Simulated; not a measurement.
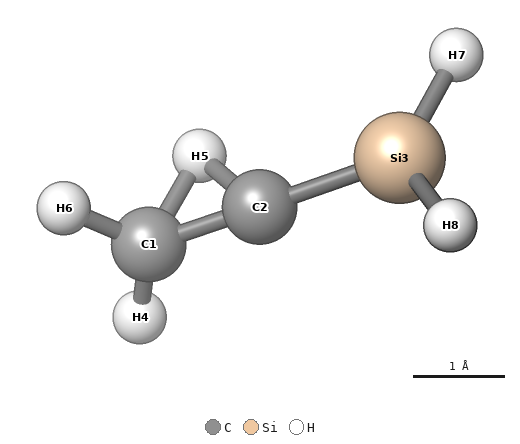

Figure 1. The starting structure (ball-and-stick view, seen at a tilt; atoms are numbered from 1 in the order of the input).

# Run report: C2H5Si (charge +1), nudged elastic band

System: C2H5Si, charge +1.
Method: RKS r2SCAN-D4/def2-SVP.

It belongs to a series of runs on one base structure; here: band between the two ends. Figures and captions count atoms from 1; the log counts them from 0 in places.

The program's output:
```
Engine: dft, x86_64-unknown-linux-gnu
Functional definition: r2SCAN
  parameter k0 = 0.174
  parameter k1 = 0.065
  parameter a1 = 4.9479
  exchange = r2scan_x(k0 = k0, k1 = k1, a1 = a1)
  correlation = r2scan_c
802 factors; their error is unknown
mean field evaluation 1: about -10001.9349 eV, gradient 6.8e1 eV
mean field evaluation 2: about -9966.5764 eV, gradient 1.1e2 eV
mean field evaluation 4: about -10014.9084 eV, gradient 1.4e1 eV
mean field evaluation 8: about -10015.5170 eV, gradient 1.8e-1 eV
mean field evaluation 16: about -10015.4654 eV, gradient 8.6e-5 eV
mean field -10015.46540328 eV, -368.0615648442 hartree, gradient 1.2e-5 eV, S^2 0.000000; 0 other end points of the search recorded, 0 dependent functions left out
the calculation of the forces begins
reference -10015.46541220 eV, -368.0615651720 hartree; 15, 15 occupied and 56, 56 virtual orbitals, 802 factors
802 factors; their error is unknown
mean field evaluation 32: about -10015.4654 eV, gradient 1.5e-3 eV
mean field -10015.46541055 eV, -368.0615651113 hartree, gradient 1.2e-5 eV, S^2 0.000000; 0 other end points of the search recorded, 0 dependent functions left out
[... from here on the field's lines of each further geometry are left out, up to the last ...]
NEB iter   1: max|band force component| = 1.727e2 eV/Å  barrier→ = 58.9147 eV  barrier← = 58.9147 eV  Δτ_max = 0.1952 Å  (316 SCF iters)
NEB iter   2: max|band force component| = 1.094e2 eV/Å  barrier→ = 31.1624 eV  barrier← = 31.1624 eV  Δτ_max = 0.1954 Å  (281 SCF iters)
NEB iter   3: max|band force component| = 3.038e1 eV/Å  barrier→ = 9.7493 eV  barrier← = 9.7493 eV  Δτ_max = 0.1970 Å  (281 SCF iters)
NEB iter   4: max|band force component| = 2.072e1 eV/Å  barrier→ = 5.4740 eV  barrier← = 5.4740 eV  Δτ_max = 0.1893 Å  (275 SCF iters)
NEB iter   5: max|band force component| = 1.057e1 eV/Å  barrier→ = 2.0257 eV  barrier← = 2.0257 eV  Δτ_max = 0.1886 Å  (266 SCF iters)
NEB iter   6: max|band force component| = 6.125e0 eV/Å  barrier→ = 0.8487 eV  barrier← = 0.8487 eV  Δτ_max = 0.1993 Å  (259 SCF iters)
NEB iter   7: max|band force component| = 4.429e0 eV/Å  barrier→ = 0.4268 eV  barrier← = 0.4268 eV  Δτ_max = 0.1845 Å  (266 SCF iters)
NEB iter   8: max|band force component| = 2.189e0 eV/Å  barrier→ = 0.1810 eV  barrier← = 0.1811 eV  Δτ_max = 0.2000 Å  (251 SCF iters)
NEB iter   9: max|band force component| = 7.920e-1 eV/Å  barrier→ = 0.0791 eV  barrier← = 0.0791 eV  Δτ_max = 0.0703 Å  (259 SCF iters)
NEB iter  10: max|band force component| = 3.769e-1 eV/Å  barrier→ = 0.0752 eV  barrier← = 0.0752 eV  CI = image 5  Δτ_max = 0.0380 Å  (258 SCF iters)
NEB iter  11: max|band force component| = 1.738e-1 eV/Å  barrier→ = 0.0745 eV  barrier← = 0.0745 eV  CI = image 5  Δτ_max = 0.0264 Å  (258 SCF iters)
NEB iter  12: max|band force component| = 1.007e-1 eV/Å  barrier→ = 0.0744 eV  barrier← = 0.0745 eV  CI = image 5  Δτ_max = 0.0246 Å  (251 SCF iters)
the calculation of the forces begins
reference -10015.43801004 eV, -368.0605581614 hartree; 15, 15 occupied and 56, 56 virtual orbitals, 802 factors
802 factors; their error is unknown
mean field evaluation 1152: about -10015.3909 eV, gradient 6.1e-5 eV
mean field -10015.39086764 eV, -368.0588257101 hartree, gradient 1.9e-5 eV, S^2 0.000000; 1 other end points of the search recorded, 0 dependent functions left out
the calculation of the forces begins
reference -10015.39087670 eV, -368.0588260431 hartree; 15, 15 occupied and 56, 56 virtual orbitals, 802 factors
NEB iter  13: max|band force component| = 3.937e-2 eV/Å  barrier→ = 0.0744 eV  barrier← = 0.0744 eV  CI = image 5  Δτ_max = 0.0000 Å  (500 SCF iters)
```

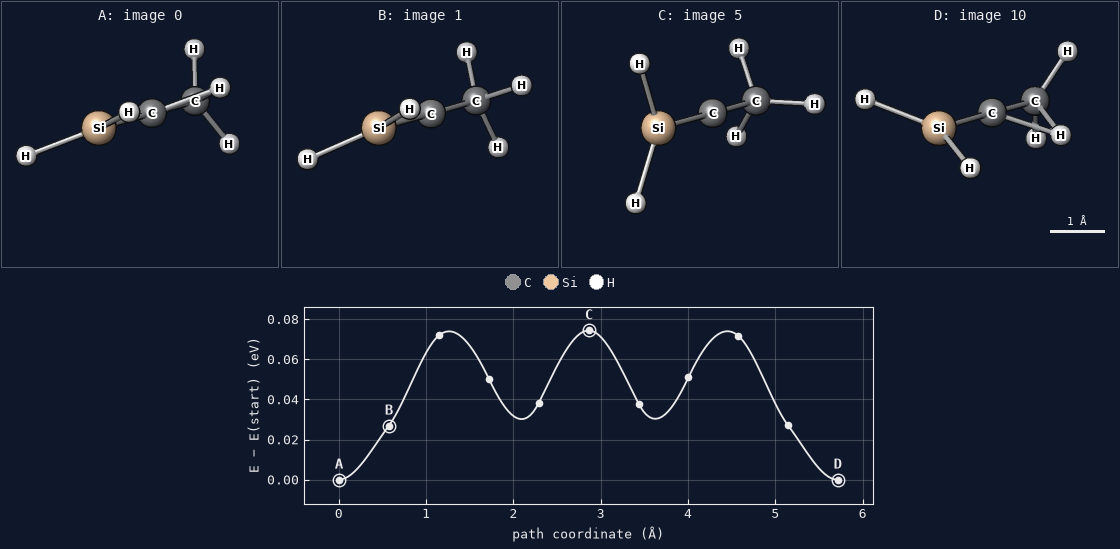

Figure 2. Images of the last band (counted from 0; ball-and-stick, seen at a tilt) above the energy along the path; the line is a cubic interpolation that uses the forces. The highest image is number 5, 0.074 eV above the start and 0.074 eV above the end (the climbing image); start and end have the same energy. The path is 5.71 Å long. The band converged in 13 iterations.

```
Total energy: -10015.41517658 eV, -368.0597190472 hartree
Atom 0 at    -0.624390     1.074592    -0.536996 Å, force    -0.001365    -0.000991    -0.003552 eV/Å
Atom 1 at     0.052566    -0.035860    -0.028358 Å, force    -0.005871     0.002772     0.007031 eV/Å
Atom 2 at     0.877123    -1.402698     0.612496 Å, force     0.006618    -0.002988    -0.001936 eV/Å
Atom 3 at    -1.720568     0.842411    -0.515738 Å, force    -0.000026     0.000678    -0.000139 eV/Å
Atom 4 at    -0.304833     1.476570    -1.512324 Å, force     0.001505     0.001264    -0.002244 eV/Å
Atom 5 at    -0.631005     1.861673     0.260850 Å, force     0.000680    -0.000815     0.000517 eV/Å
Atom 6 at     2.036368    -1.098442     1.476784 Å, force    -0.000808    -0.000769    -0.000053 eV/Å
Atom 7 at     0.314729    -2.718236     0.243295 Å, force    -0.000732     0.000848     0.000375 eV/Å
Dipole moment:    -0.096589     0.068152     0.046338 e Å
this run last wrote the band of iteration 13 to [file]
```

The last band as extended XYZ (Å, eV, eV/Å):
```
8
Properties=species:S:1:pos:R:3:forces:R:3 image=0 energy=-10015.48958
C    -0.9290    1.0083   -0.4064    0.0083   0.0045  -0.0116
C    -0.1483   -0.0289    0.0104    0.0032   0.0002   0.0033
Si    0.8588   -1.3241    0.5329   -0.0002  -0.0009  -0.0002
H    -1.2853    1.0790   -1.4496   -0.0044   0.0013   0.0048
H     0.3354    1.1464   -0.4568   -0.0023  -0.0045   0.0022
H    -1.2929    1.7768    0.2984   -0.0045   0.0003   0.0011
H     2.3191   -1.1356    0.4636   -0.0011   0.0004  -0.0001
H     0.1423   -2.5219    1.0075    0.0009  -0.0013   0.0005
8
Properties=species:S:1:pos:R:3:forces:R:3 image=1 energy=-10015.46266
C    -0.7955    1.0392   -0.4164   -0.0093  -0.0038  -0.0099
C    -0.0885   -0.0658    0.0356   -0.0064  -0.0072   0.0001
Si    0.8698   -1.3886    0.5817    0.0019   0.0066  -0.0066
H    -1.3289    0.9496   -1.3813    0.0098   0.0166  -0.0194
H     0.1909    1.5470   -0.7106    0.0186  -0.0132   0.0375
H    -1.2675    1.7041    0.3285   -0.0164  -0.0067  -0.0018
H     2.3358   -1.2175    0.5643    0.0004  -0.0001  -0.0280
H     0.0837   -2.5679    0.9983    0.0015   0.0078   0.0281
8
Properties=species:S:1:pos:R:3:forces:R:3 image=2 energy=-10015.41770
C    -0.7046    1.0868   -0.3969   -0.0080  -0.0015  -0.0034
C    -0.0043   -0.0315    0.0594   -0.0024  -0.0042   0.0009
Si    0.8693   -1.4043    0.6179    0.0024   0.0021   0.0002
H    -1.4141    0.7916   -1.2079    0.0036   0.0107  -0.0147
H     0.0317    1.6428   -1.0397    0.0090  -0.0039   0.0174
H    -1.1596    1.7563    0.3515   -0.0074  -0.0049  -0.0002
H     2.3240   -1.2189    0.7966    0.0035  -0.0014  -0.0149
H     0.0576   -2.6227    0.8191   -0.0007   0.0031   0.0146
8
Properties=species:S:1:pos:R:3:forces:R:3 image=3 energy=-10015.43928
C    -0.6055    1.1487   -0.4124    0.0167   0.0066  -0.0012
C     0.0604    0.0169    0.0528    0.0123   0.0068   0.0022
Si    0.8487   -1.4064    0.6145   -0.0050   0.0021  -0.0025
H    -1.4530    0.6087   -0.9395   -0.0077  -0.0278   0.0438
H    -0.1237    1.6496   -1.2778   -0.0238   0.0057  -0.0402
H    -1.0453    1.8353    0.3311    0.0184   0.0125  -0.0009
H     2.2537   -1.1956    1.0214   -0.0102   0.0026   0.0378
H     0.0647   -2.6572    0.6100   -0.0006  -0.0085  -0.0389
8
Properties=species:S:1:pos:R:3:forces:R:3 image=4 energy=-10015.45119
C    -0.5639    1.1540   -0.4724    0.0010   0.0007  -0.0004
C     0.0973    0.0330    0.0160    0.0075   0.0041   0.0130
Si    0.8503   -1.3988    0.6061   -0.0061   0.0005  -0.0061
H    -1.5361    0.5803   -0.6453    0.0341  -0.0261  -0.0300
H    -0.2503    1.5640   -1.4484    0.0151   0.0155   0.0193
H    -0.8797    1.9073    0.2757   -0.0457   0.0062   0.0074
H     2.1427   -1.1661    1.2833    0.0215  -0.0084  -0.0370
H     0.1396   -2.6737    0.3851   -0.0274   0.0075   0.0337
8
Properties=species:S:1:pos:R:3:forces:R:3 image=5 energy=-10015.41517
C    -0.6244    1.0746   -0.5370   -0.0014  -0.0010  -0.0036
C     0.0526   -0.0359   -0.0284   -0.0059   0.0028   0.0070
Si    0.8771   -1.4027    0.6125    0.0066  -0.0030  -0.0019
H    -1.7206    0.8424   -0.5157    0.0000   0.0007  -0.0001
H    -0.3048    1.4766   -1.5123    0.0015   0.0013  -0.0022
H    -0.6310    1.8617    0.2609    0.0007  -0.0008   0.0005
H     2.0364   -1.0984    1.4768   -0.0008  -0.0008  -0.0001
H     0.3147   -2.7182    0.2433   -0.0007   0.0008   0.0004
8
Properties=species:S:1:pos:R:3:forces:R:3 image=6 energy=-10015.45167
C    -0.7618    0.9867   -0.5641   -0.0071  -0.0269   0.0066
C    -0.0373   -0.0822   -0.0471   -0.0087   0.0048  -0.0076
Si    0.9130   -1.3538    0.6203   -0.0025   0.0115   0.0050
H    -1.7975    1.1072   -0.1902   -0.0081   0.0362   0.0234
H    -0.6111    1.2561   -1.6240   -0.0199  -0.0107  -0.0045
H    -0.2000    1.7584    0.0612    0.0437  -0.0204  -0.0209
H     2.1037   -0.9646    1.4017   -0.0229   0.0086   0.0304
H     0.3910   -2.7078    0.3423    0.0255  -0.0031  -0.0324
8
Properties=species:S:1:pos:R:3:forces:R:3 image=7 energy=-10015.43864
C    -0.8285    0.9762   -0.4648   -0.0130   0.0196   0.0032
C    -0.0419   -0.0652    0.0203   -0.0010  -0.0328  -0.0009
Si    0.9589   -1.3256    0.6306    0.0014   0.0007  -0.0059
H    -1.6543    1.3434    0.1687   -0.0113  -0.0162  -0.0160
H    -1.0662    0.9171   -1.5471    0.0149   0.0332  -0.0383
H    -0.0154    1.7685   -0.4815    0.0012  -0.0166   0.0486
H     2.2370   -0.9329    1.2559    0.0226   0.0121  -0.0320
H     0.4104   -2.6814    0.4179   -0.0147  -0.0002   0.0412
8
Properties=species:S:1:pos:R:3:forces:R:3 image=8 energy=-10015.41778
C    -0.7707    1.0460   -0.3841    0.0142   0.0036   0.0014
C     0.0272   -0.0110    0.0581    0.0043   0.0012   0.0068
Si    1.0004   -1.3195    0.6069   -0.0026  -0.0027  -0.0053
H    -1.3128    1.6391    0.3705    0.0049   0.0068   0.0015
H    -1.4840    0.5774   -1.1161   -0.0060  -0.0135   0.0121
H    -0.2053    1.6765   -1.1126   -0.0102   0.0024  -0.0169
H     2.3960   -0.9631    0.9384   -0.0079  -0.0007   0.0147
H     0.3490   -2.6453    0.6389    0.0033   0.0031  -0.0144
8
Properties=species:S:1:pos:R:3:forces:R:3 image=9 energy=-10015.46238
C    -0.7048    1.1027   -0.4210    0.0086   0.0260   0.0333
C     0.0980    0.0602    0.0192    0.0380  -0.0255  -0.0173
Si    1.0207   -1.2945    0.5529   -0.0308   0.0267  -0.0136
H    -0.9995    1.8825    0.3051    0.0095  -0.0181  -0.0395
H    -1.5926    0.3770   -0.4890    0.0071  -0.0050   0.0443
H    -0.5807    1.4458   -1.4655   -0.0213  -0.0128  -0.0090
H     2.4653   -1.0188    0.6949   -0.0106   0.0051   0.0310
H     0.2936   -2.5549    0.8034   -0.0005   0.0038  -0.0292
8
Properties=species:S:1:pos:R:3:forces:R:3 image=10 energy=-10015.48959
C    -0.6376    1.1880   -0.4769    0.0044  -0.0032   0.0008
C     0.0864    0.1158   -0.0461   -0.0023   0.0030  -0.0007
Si    0.9778   -1.2510    0.5039   -0.0033   0.0046  -0.0019
H    -0.9176    2.0087    0.2075   -0.0001  -0.0019   0.0022
H    -1.2660    0.1580   -0.0702   -0.0003   0.0018  -0.0008
H    -0.9082    1.3127   -1.5405    0.0002  -0.0032   0.0001
H     2.4439   -1.1047    0.4538    0.0019  -0.0003   0.0000
H     0.2213   -2.4275    0.9685   -0.0004  -0.0008   0.0002
```

This output came from the following input.

Input:
```yaml
crystal:
  periodic: [false, false, false]
  atoms:
    - { symbol: C, position_ang: [-0.928954, 1.008253, -0.406377] }
    - { symbol: C, position_ang: [-0.148349, -0.028924, 0.010385] }
    - { symbol: Si, position_ang: [0.858812, -1.324067, 0.532857] }
    - { symbol: H, position_ang: [-1.285332, 1.079024, -1.44961] }
    - { symbol: H, position_ang: [0.335408, 1.14639, -0.456794] }
    - { symbol: H, position_ang: [-1.292934, 1.77682, 0.298447] }
    - { symbol: H, position_ang: [2.319057, -1.135628, 0.463594] }
    - { symbol: H, position_ang: [0.142282, -2.521858, 1.007507] }
total_charge: 1
basis:
  gaussian: { orbitals: def2-SVP }
hamiltonian:
  xc: r2scan
  dispersion: d4
neb:
  order_check: false
  images: 9
  f_tol: 0.05
  max_iterations: 45
  final_atoms:
    - { symbol: C, position_ang: [-0.63760785, 1.18799536, -0.47685231] }
    - { symbol: C, position_ang: [0.08639737, 0.11584573, -0.04605412] }
    - { symbol: Si, position_ang: [0.97781908, -1.2509734, 0.50392146] }
    - { symbol: H, position_ang: [-0.91757259, 2.00865731, 0.20746747] }
    - { symbol: H, position_ang: [-1.26598075, 0.15796541, -0.07017506] }
    - { symbol: H, position_ang: [-0.90819674, 1.3127153, -1.54053159] }
    - { symbol: H, position_ang: [2.4438667, -1.10471731, 0.45377055] }
    - { symbol: H, position_ang: [0.22126478, -2.4274784, 0.96846259] }
  initial_path:
    images:
      - { positions_ang: [[-0.928954, 1.008253, -0.406377], [-0.148349, -0.028924, 0.010385], [0.858812, -1.324067, 0.532857], [-1.285332, 1.079024, -1.44961], [0.335408, 1.14639, -0.456794], [-1.292934, 1.77682, 0.298447], [2.319057, -1.135628, 0.463594], [0.142282, -2.521858, 1.007507]] }
      - { positions_ang: [[-0.87709483, 1.02472887, -0.41086278], [-0.08182175, -0.02351638, -0.03781627], [0.8586022, -1.33448016, 0.55971014], [-1.36560991, 1.01511857, -1.29822466], [0.19700256, 1.21535394, -0.64787095], [-1.16830601, 1.79939894, 0.30208328], [2.2705691, -1.14713771, 0.655874], [0.16664865, -2.54945606, 0.87711623]] }
      - { positions_ang: [[-0.82523567, 1.04120473, -0.41534856], [-0.0152945, -0.01810876, -0.08601753], [0.8583924, -1.34489332, 0.58656328], [-1.44588782, 0.95121313, -1.14683932], [0.05859712, 1.28431789, -0.83894789], [-1.04367802, 1.82197787, 0.30571957], [2.22208119, -1.15864743, 0.848154], [0.19101529, -2.57705411, 0.74672546]] }
      - { positions_ang: [[-0.7733765, 1.0576806, -0.41983434], [0.05123275, -0.01270115, -0.1342188], [0.85818261, -1.35530648, 0.61341642], [-1.52616574, 0.8873077, -0.99545398], [-0.07980832, 1.35328183, -1.03002484], [-0.91905003, 1.84455681, 0.30935585], [2.17359329, -1.17015714, 1.04043399], [0.21538194, -2.60465217, 0.61633469]] }
      - { positions_ang: [[-0.72151734, 1.07415646, -0.42432012], [0.11776, -0.00729353, -0.18242006], [0.85797281, -1.36571964, 0.64026956], [-1.60644365, 0.82340227, -0.84406865], [-0.21821376, 1.42224578, -1.22110178], [-0.79442204, 1.86713575, 0.31299213], [2.12510538, -1.18166686, 1.23271399], [0.23974859, -2.63225022, 0.48594393]] }
      - { positions_ang: [[-0.66965817, 1.09063233, -0.4288059], [0.18428725, -0.00188591, -0.23062133], [0.85776301, -1.37613281, 0.66712269], [-1.68672156, 0.75949684, -0.69268331], [-0.3566192, 1.49120972, -1.41217873], [-0.66979405, 1.88971468, 0.31662842], [2.07661748, -1.19317657, 1.42499399], [0.26411524, -2.65984828, 0.35555316]] }
      - { positions_ang: [[-0.66324811, 1.11010493, -0.43841518], [0.16470928, 0.02166042, -0.19370789], [0.88177422, -1.35110092, 0.63448245], [-1.53289177, 1.00932893, -0.51265315], [-0.53849151, 1.22456086, -1.14377799], [-0.71747459, 1.77431481, -0.05480358], [2.15006732, -1.17548472, 1.2307493], [0.25554515, -2.6133743, 0.47813505]] }
      - { positions_ang: [[-0.65683804, 1.12957754, -0.44802446], [0.1451313, 0.04520675, -0.15679444], [0.90578544, -1.32606904, 0.6018422], [-1.37906197, 1.25916103, -0.332623], [-0.72036382, 0.957912, -0.87537726], [-0.76515512, 1.65891493, -0.42623558], [2.22351717, -1.15779287, 1.03650461], [0.24697505, -2.56690033, 0.60071693]] }
      - { positions_ang: [[-0.65042798, 1.14905014, -0.45763375], [0.12555332, 0.06875307, -0.119881], [0.92979665, -1.30103716, 0.56920195], [-1.22523218, 1.50899312, -0.15259284], [-0.90223613, 0.69126313, -0.60697652], [-0.81283566, 1.54351505, -0.79766758], [2.29696701, -1.14010101, 0.84225992], [0.23840496, -2.52042635, 0.72329882]] }
      - { positions_ang: [[-0.64401791, 1.16852275, -0.46724303], [0.10597535, 0.0922994, -0.08296756], [0.95380787, -1.27600528, 0.53656171], [-1.07140238, 1.75882522, 0.02743732], [-1.08410844, 0.42461427, -0.33857579], [-0.8605162, 1.42811518, -1.16909959], [2.37041686, -1.12240916, 0.64801524], [0.22983487, -2.47395237, 0.84588071]] }
      - { positions_ang: [[-0.63760785, 1.18799536, -0.47685231], [0.08639737, 0.11584573, -0.04605412], [0.97781908, -1.2509734, 0.50392146], [-0.91757259, 2.00865731, 0.20746747], [-1.26598075, 0.15796541, -0.07017506], [-0.90819674, 1.3127153, -1.54053159], [2.4438667, -1.10471731, 0.45377055], [0.22126478, -2.4274784, 0.96846259]] }
```

Command:
```bash
dft run input.yaml --threads 1 --pin off --max-ram 2048MiB --backend cpu --events-out ev --progress --plain --runs-dir out
```

Summary:

```csv
quantity,value
outcome,converged
"highest image above the start",0.074 eV
"highest image above the end",0.074 eV
hardware,"1 thread of Intel Xeon @ 2.50GHz (Skylake/Cascade Lake), 176 GiB of memory available, shared host"
wall time,5.6 min
peak memory,0.17 GiB
```

Notes:

Whether the highest image is a saddle point, and of what order, was not checked.
